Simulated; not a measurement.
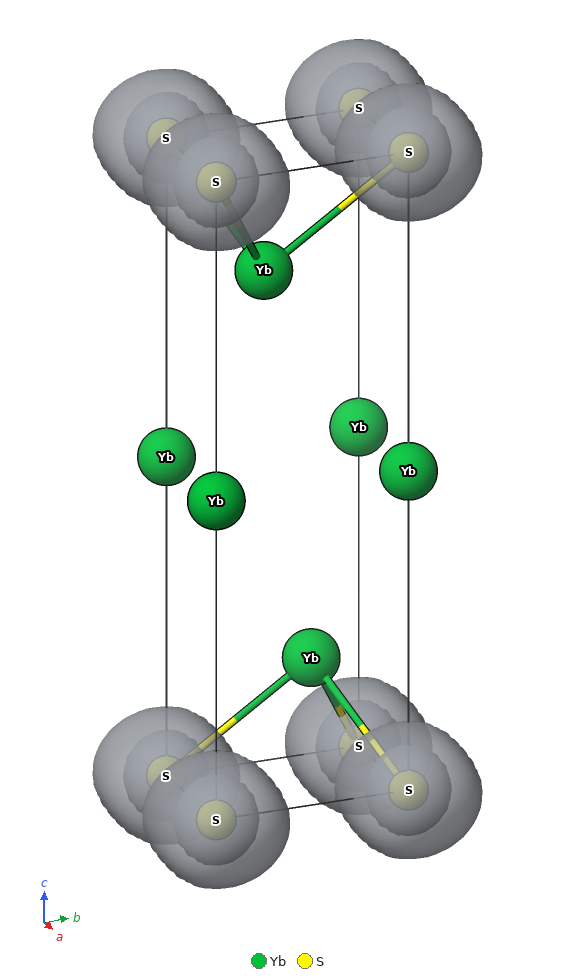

Figure 1: Yb3S. Isosurface of the ELF at 0.8 (grey), seen slightly off an axis. Only the valence region is drawn (cores and ρ < 0.01 e/Å³ removed). Sticks mark near contacts.

Space group P-3m1; a generated structure, not necessarily the stable one; no Hubbard U on the f states.

Theory: DFT PBE, spin-orbit coupling, plane waves, PAW.

In a PAW calculation such maps are meaningful between the atoms, not at the nuclei.

Question: Identify the bonds, lone pairs and shells in this picture.

Answer: The surface consists of one region wrapped around S (its valence shell), counted in one cell of 4 atoms. Regions shared between cells count once.

Values along the shortest contacts:
Yb–S (2.77 Å): the ELF peaks at about 0.85 in the valence shell of S, 0.8 Å from its nucleus, and is about 0.20 at the midpoint (no shared electron pair shows on this line).

Run time: the PBE single point with spin-orbit coupling behind this (4 atoms in its input) needed 5.5 min on one thread of Intel Xeon Platinum 8375C (Ice Lake), with a peak memory of 1.7 GiB. The host was shared with other jobs. The program was a development build.
